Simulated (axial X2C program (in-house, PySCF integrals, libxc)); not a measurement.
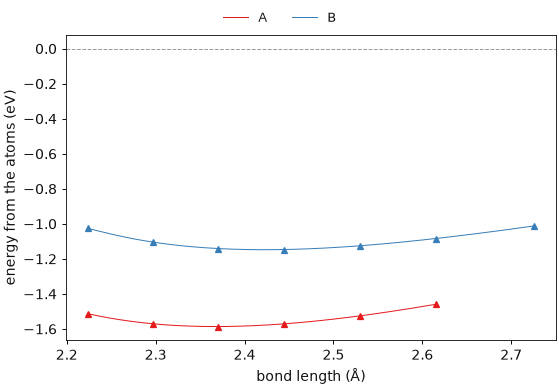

Energy from the atoms of AtF⁻ without and with spin-orbit coupling, each for the lowest determinant of its search; each curve counts from its own atoms. Two-component run: Diatomic molecule, all-electron two-component X2C with atomic mean field, collinear spin, one determinant with the occupation by ω held, energies from the lowest atomic determinants, closed shells restricted. Computed with an in-house axial X2C program; basis dyall-acv3z and dyall-av3z; with the Gaunt term; method CCSD; correlated electrons 15; virtual cutoff 25 Eh; natural virtual spinors 90; charged fragment F-; Ω = 1/2. The other run uses one-electron spin-free X2C with complex orbitals, without the two-electron relativistic terms, so the difference isn't spin-orbit coupling alone; electrons beyond closed shells σ↑. Splines pass through the computed points, which are marked.

### The curves are spin-free and two-component. Which is which?

A: spin-free (−1.51 eV at 2.22 Å); B: two-component (−1.03 eV at 2.22 Å).

Run times: of two timed runs behind this (inputs of 2 atoms), the shorter took 40 s of wall time and the longer 56 s, on one thread of AMD EPYC 9B14 (Zen 4). The hosts were shared with other jobs.
